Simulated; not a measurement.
## Single-point calculation of Ca$_{3}$SbN (part 1 of 2)

System: Ca$_{3}$SbN (Pm-3m, 5 atoms in the cell).
Method: DFT, PBE, plane waves, PAW, spin-orbit coupling.

The structure was built on a prototype by a generator; it need not be a known phase.

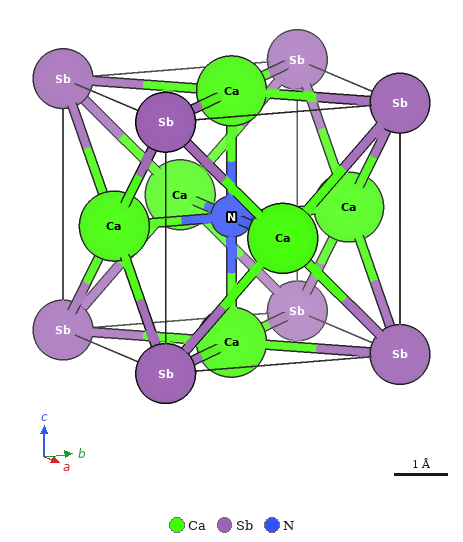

Figure 1. The structure (ball-and-stick view of the cell of the calculation, seen slightly off an axis). An atom can appear more than once, as a periodic image.

### Input file
```yaml
crystal:
  lattice:
    - [4.8540972215, 0.0, 0.0]
    - [0.0, 4.8540972215, 0.0]
    - [0.0, 0.0, 4.8540972215]
  atoms:
    - { symbol: Ca, position: [0.0, 0.5, 0.5] }
    - { symbol: Ca, position: [0.5, 0.0, 0.5] }
    - { symbol: Ca, position: [0.5, 0.5, 0.0] }
    - { symbol: Sb, position: [0.0, 0.0, 0.0] }
    - { symbol: "N", position: [0.5, 0.5, 0.5] }
basis:
  ecutwfc: 420
  ecutrho_ratio: 4
kpoints:
  mp_grid: { grid: [9, 9, 9] }
hamiltonian:
  xc: pbe
scf:
  occupations: { method: gaussian, width: 0.05 }
  eigensolver: { kind: davidson }
output:
  forces: true
  stress: true
  write_density: true
  write_potential: true
  elf: true
  volumetric_format: npy
magnetization:
  noncollinear: true
  spin_orbit: true
```

Hardware: 8 threads of Arm Neoverse V1, 24 GiB of memory available, shared host.

Launched with:
```bash
dft run input.yaml --threads 8 --pin off --max-ram 15360MiB --backend cpu --events-out ev --progress --plain --runs-dir out
```

### Log
```
Engine: dft, aarch64-unknown-linux-gnu
Pseudopotentials: kind: paw_fr
Pseudopotential: Ca, paw_fr, valence charge 10, recommended cutoff 420 eV (normal), Ca.paw#standard-fr
Pseudopotential: Sb, paw_fr, valence charge 15, recommended cutoff 420 eV (normal), Sb.paw#standard-fr
Pseudopotential: N, paw_fr, valence charge 5, recommended cutoff 420 eV (normal), N.paw#standard-fr
Functional definition: PBE
  parameter kappa = 0.804
  parameter beta = 0.06672455060314922
  exchange = pbe_x(kappa = kappa, mu = beta*pi^2/3)
  correlation = pbe_c(beta = beta)
non-collinear run that drives no moment, with spin-orbit: no starting moment large enough to seed its density (crystal.atoms[].spin), no starting occupations that ask for one, no magnetisation constraint and no magnetic field, so the semilocal B_xc is pinned to zero
Crystal: 5 atoms, lattice volume = 114.374 Å³
Basis set: ecut = 420 eV, 2205 PW (Γ), exchange–correlation on 72×72×72 points (8 copies of the dense FFT grid, shifted against one another)
Bands: 60, of which v1, the nominal top of the filled ones, is band 50 counted from 1 (49 counted from 0)
Symmetry: 48 space group operations + 48 with time reversal
Magnetic group: BNS 221.93 (UNI 1595), of the structure as read, at distance tolerance 4.9e-5 Å
k-points: 35 of 729
Projection manifold: j_resolved (fully-relativistic pseudo-atomic orbitals)
Non-local potential: Ca, projectors of the file, l = 0: 3, l = 1: 4, l = 2: 4
Non-local potential: Sb, projectors of the file, l = 0: 2, l = 1: 4, l = 2: 4, l = 3: 4
Non-local potential: N, projectors of the file, l = 0: 2, l = 1: 4, l = 2: 2
PAW form: soft (Blöchl's): semilocal exchange-correlation on the pseudo side does not see the compensation charge
PAW one-centre angular grid: Ca, 110 points (default); XC on 64 Gauss nodes
PAW one-centre angular grid: Sb, 590 points (default); XC on 96 Gauss nodes
PAW one-centre angular grid: N, 110 points (default); XC on 64 Gauss nodes
Initial density: superposition of atomic densities (chi_scale 0.1, normalization cell, long waves kept (reshape's long-wave potential 0.00 eV rms))
Initial wavefunctions: pseudopotential atomic-orbital guess
Functional: x = pbe(κ = 0.804, μ = 0.2195149727645171), c = pbe(β = 0.06672455060314922)
SCF iter   1: F=—  HF=-12328.645745 eV  |F-HF|=—  |Δ(HF+E_count)|=         —  Δρ=4.30e-2  dr2=5.08e0  dr2_m=0.00e0 (ungated)  ethr=1.00e-1  |M|=0.00e0 ∫|m|=0.00e0 μB  |m|>n=0.0e0 m-floor=0.0e0 τ_xc=0.0e0  β_m=0.30  ⟨swp⟩=8.5  Hψ=8208  notcnv=0
preconditioner: auto → Kerker (q_TF=auto, 2.377 Å⁻¹)  [metal: Δε(μ)=0.041 eV  Ē_g=6.273 eV  σ=0.050 eV  W_gap=0.38  n_scr=26 (ndim 8)  ℏωp=13.9 eV  f_vac=0.000  D(μ)=0.32/eV (n_scr^D=0)]
spin=Noncollinear: Kerker preconditioning applied to the charge; magnetization (m_x, m_y, m_z) channels mix plain (no charge-response kernel on spin).
SCF iter   2: F=—  HF=-12327.969130 eV  |F-HF|=—  |Δ(HF+E_count)|=   6.77e-1  Δρ=3.23e-2  dr2=3.17e0  dr2_m=0.00e0 (ungated)  ethr=1.02e-2  |M|=0.00e0 ∫|m|=0.00e0 μB  |m|>n=0.0e0 m-floor=0.0e0 τ_xc=0.0e0  β_m=0.65  ⟨swp⟩=6.3  Hψ=5026  notcnv=0  defer=70
preconditioner: auto → Resta (q_TF=auto, 2.377 Å⁻¹)  ε∞=5.9  [insulator: Δε(μ)=0.087 eV  Ē_g=6.300 eV  σ=0.050 eV  W_gap=0.75  n_scr=26 (ndim 8)  ℏωp=13.9 eV  f_vac=0.000  D(μ)=0.10/eV (n_scr^D=0)  ε∞_Penn≈5.9]
spin=Noncollinear: Resta preconditioning applied to the charge; magnetization (m_x, m_y, m_z) channels mix plain (no charge-response kernel on spin).
iter 3 solved again at ethr=2.37e-4 eV; its pass at ethr=6.33e-3 eV (dr2=1.19e-1 eV) is discarded
SCF iter   3: F=—  HF=-12327.098668 eV  |F-HF|=—  |Δ(HF+E_count)|=   8.70e-1  Δρ=1.02e-2  dr2=1.18e-1  dr2_m=0.00e0 (ungated)  ethr=2.37e-4  |M|=0.00e0 ∫|m|=0.00e0 μB  |m|>n=0.0e0 m-floor=0.0e0 τ_xc=0.0e0  β_m=0.71  ⟨swp⟩=5.8  Hψ=11660  notcnv=0  defer=134
SCF iter   4: F=—  HF=-12327.086896 eV  |F-HF|=—  |Δ(HF+E_count)|=   1.18e-2  Δρ=3.90e-3  dr2=3.66e-2  dr2_m=0.00e0 (ungated)  ethr=2.37e-4  |M|=0.00e0 ∫|m|=0.00e0 μB  |m|>n=0.0e0 m-floor=0.0e0 τ_xc=0.0e0  β_m=0.85  ⟨swp⟩=3.7  Hψ=4610  notcnv=0  defer=52
SCF iter   5: F=—  HF=-12327.085772 eV  |F-HF|=—  |Δ(HF+E_count)|=   1.12e-3  Δρ=3.48e-3  dr2=1.45e-2  dr2_m=0.00e0 (ungated)  ethr=7.32e-5  |M|=0.00e0 ∫|m|=0.00e0 μB  |m|>n=0.0e0 m-floor=0.0e0 τ_xc=0.0e0  β_m=0.73  ⟨swp⟩=5.9  Hψ=5901  notcnv=0  defer=72
SCF iter   6: F=—  HF=-12327.083400 eV  |F-HF|=—  |Δ(HF+E_count)|=   2.37e-3  Δρ=1.00e-3  dr2=1.63e-3  dr2_m=0.00e0 (ungated)  ethr=2.90e-5  |M|=0.00e0 ∫|m|=0.00e0 μB  |m|>n=0.0e0 m-floor=0.0e0 τ_xc=0.0e0  β_m=0.74  ⟨swp⟩=4.3  Hψ=5156  notcnv=0  defer=28
SCF iter   7: F=—  HF=-12327.083248 eV  |F-HF|=—  |Δ(HF+E_count)|=   1.52e-4  Δρ=2.10e-4  dr2=5.94e-5  dr2_m=0.00e0 (ungated)  ethr=3.27e-6  |M|=0.00e0 ∫|m|=0.00e0 μB  |m|>n=0.0e0 m-floor=0.0e0 τ_xc=0.0e0  β_m=0.87  ⟨swp⟩=4.2  Hψ=4629  notcnv=0  defer=24
SCF iter   8: F=—  HF=-12327.083349 eV  |F-HF|=—  |Δ(HF+E_count)|=   1.01e-4  Δρ=7.14e-5  dr2=8.21e-6  dr2_m=0.00e0 (ungated)  ethr=1.19e-7  |M|=0.00e0 ∫|m|=0.00e0 μB  |m|>n=0.0e0 m-floor=0.0e0 τ_xc=0.0e0  β_m=0.93  ⟨swp⟩=4.9  Hψ=5460  notcnv=0  defer=18
SCF iter   9: F=—  HF=-12327.083349 eV  |F-HF|=—  |Δ(HF+E_count)|=   3.79e-7  Δρ=1.14e-5  dr2=1.93e-7  dr2_m=0.00e0 (ungated)  ethr=1.64e-8  |M|=0.00e0 ∫|m|=0.00e0 μB  |m|>n=0.0e0 m-floor=0.0e0 τ_xc=0.0e0  β_m=0.97  ⟨swp⟩=4.0  Hψ=4557  notcnv=0  defer=12
SCF iter  10: F=-12327.083349 eV  HF=-12327.083349 eV  |F-HF|=1.83e-8  |Δ(HF+E_count)|=   1.55e-7  Δρ=4.13e-6  dr2=2.61e-8  dr2_m=0.00e0 (ungated)  ethr=3.86e-10  |M|=0.00e0 ∫|m|=0.00e0 μB  |m|>n=0.0e0 m-floor=0.0e0 τ_xc=0.0e0  ⟨swp⟩=5.2  Hψ=6215  notcnv=0  defer=8
SCF 1 converged in 10 iterations: F = -12327.083349 eV  dr2 = 2.61e-8
  Residual-converged pass: ⟨swp⟩=7.1  Hψ=10091  notcnv=0  max |occ|·‖R‖ = 9.4e-9 eV (tolerance 1.0e-8 eV)  dr2=2.70e-8  dr2_m=0.00e0 (ungated)  dr2_onsite=1.42e-9  max |Δocc| = 4.2e-9
  greatest PAW one-centre occupation: 0.995 electrons in one spin orbital (limit 2), on the Ca atom at site 2 (counted from 0), in its partial waves of l = 0
```

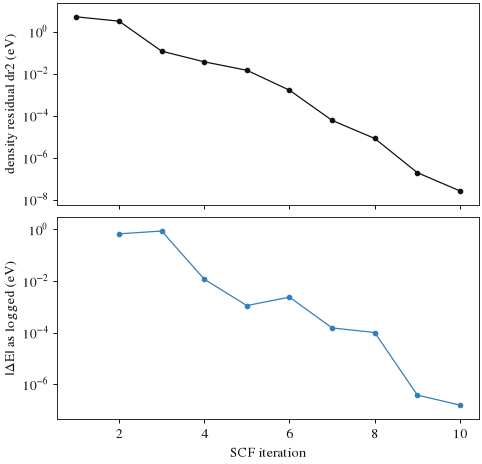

Figure 2. Convergence of the self-consistent field: density residual dr2 and size of the energy change against the SCF iteration. The residual falls at every step.

```
SCF converged after 10 iterations
Magnetization: |M| = 0.0000 μB,  M = (+0.0000, +0.0000, +0.0000) μB
Absolute magnetization: 0.0000 μB (∫|m|)
  site 0: m = (+0.0000, +0.0000, +0.0000) μB, |m| = 0.0000 μB  (R = 1.00 Å)
  site 1: m = (+0.0000, +0.0000, +0.0000) μB, |m| = 0.0000 μB  (R = 1.00 Å)
  site 2: m = (+0.0000, +0.0000, +0.0000) μB, |m| = 0.0000 μB  (R = 1.00 Å)
  site 3: m = (+0.0000, +0.0000, +0.0000) μB, |m| = 0.0000 μB  (R = 1.42 Å)
  site 4: m = (+0.0000, +0.0000, +0.0000) μB, |m| = 0.0000 μB  (R = 1.00 Å)
Free energy (F): -12327.083349 eV
Harris-Foulkes:  -12327.083349 eV  (|F-HF|=1.83e-8)
Internal energy: -12327.083349 eV  (E = F + TS)
E sigma→0 (E₀):  -12327.083349 eV
Entropy (-TS):   -0.000000 eV (-0.000 meV/atom)
Fermi energy:    8.987088 eV
--- Per-component energies (eV) ---
  E_band       = -534.119366
  E_kinetic    = 1175.023892
  E_local      = -3842.038008  (includes V_loc(G=0)·N_el)
  E_nonlocal   = 600.367790
  E_hartree    = 1466.670414
  E_xc         = -613.362249
  E_vxc        = -690.379218  (∫ρ·V_xc dr)
  E_paw        = -7281.976673  (= ΣΔE_a)
  E_vpaw       = -710.436903  (= ΣTr[D̂ρ^β])
  E_aug_tail   = 0.000072  (compensation charges beyond the density's cutoff)
  E_ewald      = -3831.768588
  E_smearing   = -0.000000  (= −TS)
  E_closure    = 0.000000  (closes the sum)
  Σ components = -12327.083349   (vs F -12327.083349, Δ=0.00e0)
--- Forces (eV/Å), atoms counted from 1 ---
  atom   1  Ca     0.00000000    -0.00000000     0.00000000
  atom   2  Ca     0.00000000    -0.00000000     0.00000000
  atom   3  Ca     0.00000000    -0.00000000     0.00000000
  atom   4  Sb     0.00000000    -0.00000000     0.00000000
  atom   5  N     -0.00000000    -0.00000000    -0.00000000
  max |Σ_I F_I| component: 5.94e-27 eV/Å
--- Stress (GPa, compression-positive) ---
        0.445910       0.000000       0.000000
        0.000000       0.445910       0.000000
        0.000000       0.000000       0.445910
  P = ⅓ Tr σ = 0.4459 GPa (4.459 kbar)
--- Band table (eV; the first three rows and the last of 35) ---
  k-point 0: bands = ["-31.6857", "-31.6857", "-31.6066", "-31.6066", "-31.6066", "-31.6066", "-19.9583", "-19.9583", "-19.9583", "-19.9583", "-18.7199", "-18.7199", "-18.7176", "-18.7176", "-18.7176", "-18.7176", "-13.0631", "-13.0631", "-13.0631", "-13.0631", "-12.9520", "-12.9520", "-12.7052", "-12.7052", "-12.7052", "-12.7052", "-12.6321", "-12.6321", "-12.5415", "-12.5415", "-12.3468", "-12.3468", "-12.3468", "-12.3468", "-3.5378", "-3.5378", "-0.2189", "-0.2189", "7.0931", "7.0931", "7.3504", "7.3504", "7.3504", "7.3504", "8.5309", "8.5309", "8.8348", "8.8348", "8.8348", "8.8348", "9.1394", "9.1394", "9.1394", "9.1394", "10.3047", "10.3047", "10.3047", "10.3047", "10.3085", "10.3085"]
  k-point 1: bands = ["-31.6835", "-31.6835", "-31.6087", "-31.6087", "-31.6066", "-31.6066", "-19.9583", "-19.9583", "-19.9583", "-19.9583", "-18.7200", "-18.7200", "-18.7177", "-18.7177", "-18.7176", "-18.7176", "-13.0610", "-13.0610", "-13.0576", "-13.0576", "-12.9511", "-12.9511", "-12.7056", "-12.7056", "-12.7030", "-12.7030", "-12.6337", "-12.6337", "-12.5433", "-12.5433", "-12.3588", "-12.3588", "-12.3501", "-12.3501", "-3.4992", "-3.4992", "-0.1845", "-0.1845", "6.9080", "6.9080", "7.2387", "7.2387", "7.3529", "7.3529", "8.2014", "8.2014", "8.4838", "8.4838", "8.6341", "8.6341", "9.2282", "9.2282", "9.5245", "9.5245", "10.3532", "10.3532", "10.5708", "10.5708", "10.5989", "10.5989"]
  k-point 2: bands = ["-31.6775", "-31.6775", "-31.6146", "-31.6146", "-31.6065", "-31.6065", "-19.9584", "-19.9584", "-19.9583", "-19.9583", "-18.7202", "-18.7202", "-18.7178", "-18.7178", "-18.7175", "-18.7175", "-13.0557", "-13.0557", "-13.0421", "-13.0421", "-12.9502", "-12.9502", "-12.7075", "-12.7075", "-12.6965", "-12.6965", "-12.6386", "-12.6386", "-12.5453", "-12.5453", "-12.3912", "-12.3912", "-12.3587", "-12.3587", "-3.3992", "-3.3992", "-0.0942", "-0.0942", "6.3464", "6.3464", "7.2043", "7.2043", "7.3676", "7.3676", "7.5880", "7.5880", "8.1299", "8.1299", "8.2697", "8.2697", "9.4792", "9.4792", "9.9917", "9.9917", "10.4887", "10.4887", "11.1683", "11.1683", "11.2245", "11.2245"]
```

The run behind this (5 atoms in its input) took 20 s of wall time on 8 threads of Arm Neoverse V1. The machine was shared, so the time is rough. The program was a development build.
